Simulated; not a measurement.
**Geometry relaxation, with input and output: C5H6S (charge +1)**

System: C5H6S, charge +1, multiplicity 2.
Method: HF/STO-3G, UHF.

The geometry was optimised with HF/STO-3G. Figures and captions count atoms from 1; the log counts them from 0 in places.

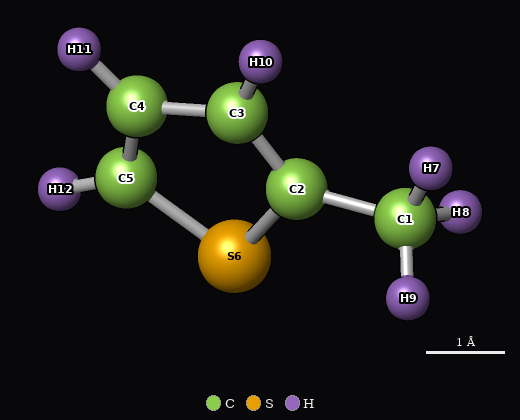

Figure 1. The structure as given in the input (ball-and-stick view, seen at a tilt; atoms are numbered from 1 in the order of the input). Bond lengths as drawn: C–C 1.33 to 1.52 Å, C–H 1.08 to 1.09 Å and C–S 1.73 to 1.74 Å.

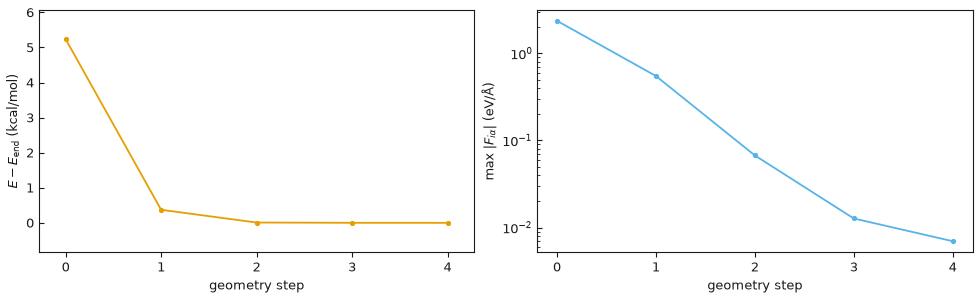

Figure 2. Progress of the relaxation, step by step (the first geometry is step 0 here and step 1 in the log).

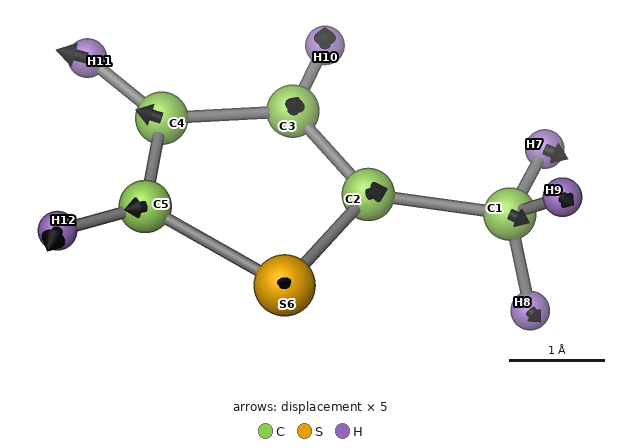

Figure 3. The starting structure with the displacements as black arrows, magnified 5 times (ball-and-stick view, seen at a tilt). The two geometries are laid on each other by the best rigid fit. The energy falls by 5.24 kcal/mol in 4 geometry steps. Largest force component: 2.4 eV/Å at the start, 0.007 eV/Å at the end. The atom that moves furthest after the best rigid fit is H11 (0.070 Å). Largest moves by element: H 0.070 Å, C 0.059 Å, S 0.023 Å. Among the contacts that change: C3–C4 1.454 → 1.528 Å, C2–C3 1.338 → 1.372 Å, C4–C5 1.333 → 1.364 Å, C2–S6 1.742 → 1.768 Å. Among the angles that change: C2–S6–C5 90.7° → 93.8°, C1–C2–C3 127.3° → 129.6°, C4–C5–H12 126.9° → 129.0°. (Atoms are counted from 1 in the order of the input.)

The input and output of the run follow.

## The input
```yaml
crystal:
  periodic: [false, false, false]
  atoms:
    - {symbol: C, position_ang: [-0.172184, -0.635483, 1.906261]}
    - {symbol: C, position_ang: [-0.141664, -0.083137, 0.492357]}
    - {symbol: C, position_ang: [0.716444, -0.399270, -0.483922]}
    - {symbol: C, position_ang: [0.453806, 0.323601, -1.717272]}
    - {symbol: C, position_ang: [-0.589166, 1.146782, -1.604891]}
    - {symbol: S, position_ang: [-1.307484, 1.101576, -0.029419]}
    - {symbol: H, position_ang: [0.627484, -1.357167, 2.042080]}
    - {symbol: H, position_ang: [-1.118240, -1.131419, 2.114846]}
    - {symbol: H, position_ang: [-0.044951, 0.156873, 2.641450]}
    - {symbol: H, position_ang: [1.520619, -1.112432, -0.378732]}
    - {symbol: H, position_ang: [1.045084, 0.196803, -2.612657]}
    - {symbol: H, position_ang: [-0.989758, 1.793283, -2.370110]}
basis:
  gaussian: {orbitals: STO-3G}
hamiltonian: {xc: hf}
magnetization: {spin_polarized: true, initial_magnetization: 1}
relax: {}
total_charge: 1
```

Command:
```bash
dft run input.yaml --threads 1 --pin off --max-ram 3480MiB --events-out events.jsonl --progress --plain --runs-dir runs
```

## The program's output
```
The last accepted step is kept in runs//last_step.txt (removed where the run ends without a failure and the disk answers)
Functional definition: HF
  name "HF"
  exchange = exact_x
  correlation = 0
590 factors; integrals over basis functions are off by at most 1.0e-5 eV
mean field evaluation 1: about -15875.0026 eV, gradient 1.4e1 eV
mean field evaluation 2: about -15875.1657 eV, gradient 1.4e1 eV
mean field evaluation 4: about -15876.7509 eV, gradient 2.0e0 eV
mean field evaluation 8: about -15876.8574 eV, gradient 2.4e-1 eV
mean field evaluation 16: about -15876.9418 eV, gradient 2.3e-2 eV
mean field evaluation 32: about -15876.3304 eV, gradient 3.6e0 eV
mean field evaluation 64: about -15876.9370 eV, gradient 1.2e-2 eV
mean field evaluation 96: about -15876.8891 eV, gradient 5.0e-1 eV
mean field -15876.94712754 eV, -583.4670451559 hartree, gradient 6.6e-5 eV, S^2 1.137277; 2 other end points of the search recorded, 0 dependent functions left out
the calculation of the forces begins
reference -15876.94712754 eV, -583.4670451559 hartree; 26, 25 occupied and 14, 15 virtual orbitals, 590 factors
relax step   1: F+E_penalty+E_count = -15876.94712754 eV  Δ(F+E_penalty+E_count) = +0.000e0 eV  max|allowed force component| = 2.372e0 eV/Å  Δτ_max = 0.0000 Å  (210 SCF iters, accepted)
these checks for a lower state are left out or cut short: starts, cluster_reference, orbital_swaps, neighbouring_geometries, increment
590 factors; integrals over basis functions are off by at most 1.1e-5 eV
mean field -15877.15805322 eV, -583.4747965315 hartree, gradient 1.8e-5 eV, S^2 1.230339; 1 other end points of the search recorded, 0 dependent functions left out
the calculation of the forces begins
reference -15877.15805322 eV, -583.4747965315 hartree; 26, 25 occupied and 14, 15 virtual orbitals, 590 factors
relax step   2: F+E_penalty+E_count = -15877.15805322 eV  Δ(F+E_penalty+E_count) = -2.109e-1 eV  max|allowed force component| = 5.511e-1 eV/Å  Δτ_max = 0.0546 Å  (91 SCF iters, accepted)
these checks for a lower state are left out or cut short: starts, cluster_reference, orbital_swaps, neighbouring_geometries, increment
590 factors; integrals over basis functions are off by at most 1.0e-5 eV
mean field -15877.17381992 eV, -583.4753759472 hartree, gradient 9.2e-6 eV, S^2 1.274640; 1 other end points of the search recorded, 0 dependent functions left out
the calculation of the forces begins
reference -15877.17381992 eV, -583.4753759472 hartree; 26, 25 occupied and 14, 15 virtual orbitals, 590 factors
relax step   3: F+E_penalty+E_count = -15877.17381992 eV  Δ(F+E_penalty+E_count) = -1.577e-2 eV  max|allowed force component| = 6.737e-2 eV/Å  Δτ_max = 0.0233 Å  (74 SCF iters, accepted)
these checks for a lower state are left out or cut short: starts, cluster_reference, orbital_swaps, neighbouring_geometries, increment
590 factors; integrals over basis functions are off by at most 1.0e-5 eV
mean field evaluation 128: about -15877.0224 eV, gradient 1.7e-1 eV
mean field -15877.17414904 eV, -583.4753880422 hartree, gradient 2.4e-5 eV, S^2 1.277624; 1 other end points of the search recorded, 0 dependent functions left out
the calculation of the forces begins
reference -15877.17414904 eV, -583.4753880422 hartree; 26, 25 occupied and 14, 15 virtual orbitals, 590 factors
relax step   4: F+E_penalty+E_count = -15877.17414904 eV  Δ(F+E_penalty+E_count) = -3.291e-4 eV  max|allowed force component| = 1.272e-2 eV/Å  Δτ_max = 0.0068 Å  (80 SCF iters, accepted)
these checks for a lower state are left out or cut short: starts, cluster_reference, orbital_swaps, neighbouring_geometries, increment
590 factors; integrals over basis functions are off by at most 1.0e-5 eV
mean field -15877.17418863 eV, -583.4753894969 hartree, gradient 2.4e-5 eV, S^2 1.277291; 1 other end points of the search recorded, 0 dependent functions left out
the calculation of the forces begins
reference -15877.17418863 eV, -583.4753894969 hartree; 26, 25 occupied and 14, 15 virtual orbitals, 590 factors
relax step   5: F+E_penalty+E_count = -15877.17418863 eV  Δ(F+E_penalty+E_count) = -3.958e-5 eV  max|allowed force component| = 6.969e-3 eV/Å  Δτ_max = 0.0023 Å  (79 SCF iters, accepted)
590 factors; integrals over basis functions are off by at most 1.0e-5 eV
mean field evaluation 160: about -15876.7638 eV, gradient 2.7e-4 eV
mean field evaluation 192: about -15876.9453 eV, gradient 1.8e0 eV
mean field -15877.17418863 eV, -583.4753894969 hartree, gradient 2.4e-5 eV, S^2 1.277291; 4 other end points of the search recorded, 0 dependent functions left out
the calculation of the forces begins
reference -15877.17418863 eV, -583.4753894969 hartree; 26, 25 occupied and 14, 15 virtual orbitals, 590 factors
Total energy: -15877.17418863 eV, -583.4753894969 hartree
Atom 0 at    -0.187514    -0.640938     1.950821 Å, force     0.000789    -0.000578    -0.000666 eV/Å
Atom 1 at    -0.122308    -0.113360     0.526832 Å, force     0.004366    -0.001456    -0.005671 eV/Å
Atom 2 at     0.751026    -0.428626    -0.482757 Å, force    -0.006969     0.005625     0.004074 eV/Å
Atom 3 at     0.465781     0.336825    -1.773709 Å, force    -0.005564     0.000739     0.005100 eV/Å
Atom 4 at    -0.602880     1.173950    -1.643486 Å, force     0.004805    -0.001994    -0.003299 eV/Å
Atom 5 at    -1.289483     1.089442    -0.036314 Å, force     0.000195    -0.000443    -0.000292 eV/Å
Atom 6 at     0.610469    -1.364300     2.093964 Å, force    -0.000092    -0.000287     0.000911 eV/Å
Atom 7 at    -1.141546    -1.130225     2.140495 Å, force     0.000159     0.000075     0.000092 eV/Å
Atom 8 at    -0.061205     0.166425     2.670380 Å, force    -0.000031    -0.000139    -0.000089 eV/Å
Atom 9 at     1.563444    -1.143422    -0.390219 Å, force     0.001007    -0.000255    -0.001835 eV/Å
Atom 10 at     1.055363     0.215429    -2.678979 Å, force     0.002098    -0.001676     0.000270 eV/Å
Atom 11 at    -1.041156     1.838808    -2.377036 Å, force    -0.000764     0.000388     0.001406 eV/Å
Dipole moment:    -0.057746     0.139762    -0.224243 e Å
```

## Trajectory as extended XYZ (Å, eV, eV/Å), 5 frames, from step=1 to step=5
```
12
Properties=species:S:1:pos:R:3:forces:R:3 step=1 energy=-15876.94713
C    -0.1722   -0.6355    1.9063   -0.2137   0.0437   0.3293
C    -0.1417   -0.0831    0.4924   -0.2838  -0.7319   2.3717
C     0.7164   -0.3993   -0.4839    1.2632  -1.5335   1.1768
C     0.4538    0.3236   -1.7173    0.4871   0.5331  -2.2979
C    -0.5892    1.1468   -1.6049   -1.0711   1.3846  -1.2041
S    -1.3075    1.1016   -0.0294   -0.3761   0.2891   0.0596
H     0.6275   -1.3572    2.0421    0.0495   0.0143  -0.1366
H    -1.1182   -1.1314    2.1148   -0.0356  -0.0254  -0.0609
H    -0.0450    0.1569    2.6414    0.0358   0.0605  -0.0270
H     1.5206   -1.1124   -0.3787    0.1785  -0.1797   0.0760
H     1.0451    0.1968   -2.6127    0.1195   0.0176  -0.2869
H    -0.9898    1.7933   -2.3701   -0.1531   0.1276   0.0001
12
Properties=species:S:1:pos:R:3:forces:R:3 step=2 energy=-15877.15805
C    -0.1822   -0.6435    1.9462   -0.0621   0.0345   0.0435
C    -0.1303   -0.1064    0.5261   -0.1229  -0.0256   0.3123
C     0.7344   -0.4170   -0.4771    0.4755  -0.4236   0.0668
C     0.4576    0.3374   -1.7590    0.3225  -0.0433  -0.5511
C    -0.6008    1.1735   -1.6465   -0.1564   0.1474  -0.0418
S    -1.2868    1.0903   -0.0439   -0.4748   0.3196   0.1863
H     0.6203   -1.3641    2.0737    0.0123  -0.0144   0.0103
H    -1.1317   -1.1392    2.1430    0.0021   0.0079  -0.0149
H    -0.0517    0.1572    2.6727   -0.0011   0.0038  -0.0163
H     1.5435   -1.1327   -0.3754    0.0531  -0.0231  -0.0518
H     1.0479    0.2148   -2.6627    0.0531  -0.0418  -0.0060
H    -1.0201    1.8297   -2.3972   -0.1013   0.0587   0.0627
12
Properties=species:S:1:pos:R:3:forces:R:3 step=3 energy=-15877.17382
C    -0.1869   -0.6411    1.9501    0.0084  -0.0051  -0.0052
C    -0.1244   -0.1117    0.5271   -0.0111   0.0026   0.0163
C     0.7490   -0.4274   -0.4813    0.0283  -0.0383   0.0368
C     0.4649    0.3365   -1.7714    0.0024   0.0251  -0.0674
C    -0.6031    1.1741   -1.6434    0.0097  -0.0100   0.0048
S    -1.2913    1.0906   -0.0357   -0.0045   0.0196  -0.0390
H     0.6131   -1.3636    2.0872   -0.0105  -0.0004   0.0223
H    -1.1399   -1.1323    2.1409    0.0046   0.0017   0.0027
H    -0.0592    0.1649    2.6710   -0.0014  -0.0054  -0.0002
H     1.5604   -1.1431   -0.3847   -0.0033   0.0110  -0.0203
H     1.0535    0.2165   -2.6779    0.0042  -0.0122   0.0214
H    -1.0362    1.8368   -2.3820   -0.0269   0.0112   0.0278
12
Properties=species:S:1:pos:R:3:forces:R:3 step=4 energy=-15877.17415
C    -0.1872   -0.6413    1.9509   -0.0043   0.0050  -0.0034
C    -0.1229   -0.1129    0.5269    0.0090  -0.0062  -0.0032
C     0.7507   -0.4283   -0.4825   -0.0088   0.0025   0.0102
C     0.4656    0.3368   -1.7736   -0.0111   0.0092   0.0021
C    -0.6030    1.1742   -1.6438    0.0127  -0.0113   0.0012
S    -1.2901    1.0899   -0.0364    0.0045   0.0007  -0.0107
H     0.6110   -1.3645    2.0936    0.0005   0.0008  -0.0029
H    -1.1409   -1.1309    2.1409   -0.0016  -0.0005  -0.0007
H    -0.0608    0.1657    2.6708    0.0003   0.0018   0.0002
H     1.5627   -1.1434   -0.3885    0.0019   0.0020  -0.0085
H     1.0546    0.2161   -2.6794    0.0058  -0.0069   0.0048
H    -1.0397    1.8385   -2.3788   -0.0089   0.0029   0.0107
12
Properties=species:S:1:pos:R:3:forces:R:3 step=5 energy=-15877.17419
C    -0.1875   -0.6409    1.9508    0.0008  -0.0006  -0.0007
C    -0.1223   -0.1134    0.5268    0.0044  -0.0015  -0.0057
C     0.7510   -0.4286   -0.4828   -0.0070   0.0056   0.0041
C     0.4658    0.3368   -1.7737   -0.0056   0.0007   0.0051
C    -0.6029    1.1740   -1.6435    0.0048  -0.0020  -0.0033
S    -1.2895    1.0894   -0.0363    0.0002  -0.0004  -0.0003
H     0.6105   -1.3643    2.0940   -0.0001  -0.0003   0.0009
H    -1.1415   -1.1302    2.1405    0.0002   0.0001   0.0001
H    -0.0612    0.1664    2.6704    0.0000  -0.0001  -0.0001
H     1.5634   -1.1434   -0.3902    0.0010  -0.0003  -0.0018
H     1.0554    0.2154   -2.6790    0.0021  -0.0017   0.0003
H    -1.0412    1.8388   -2.3770   -0.0008   0.0004   0.0014
```

## Summary

| quantity | value |
| --- | --- |
| outcome | converged |
| total energy | −583.475389 hartree |
| basis functions | 40 |
| largest force | 0.010 eV/Å |
| ⟨S²⟩ | 1.277 |
| SCF solution under orbital rotations | stable |
| hardware | 1 thread of Intel Xeon (Granite Rapids), 12 GiB of memory available, shared host |
| wall time | 6.9 s |
| peak memory | 0.13 GiB |

## Remarks

⟨S²⟩ is 1.28 against 0.75 for a pure state: the solution is spin-contaminated.
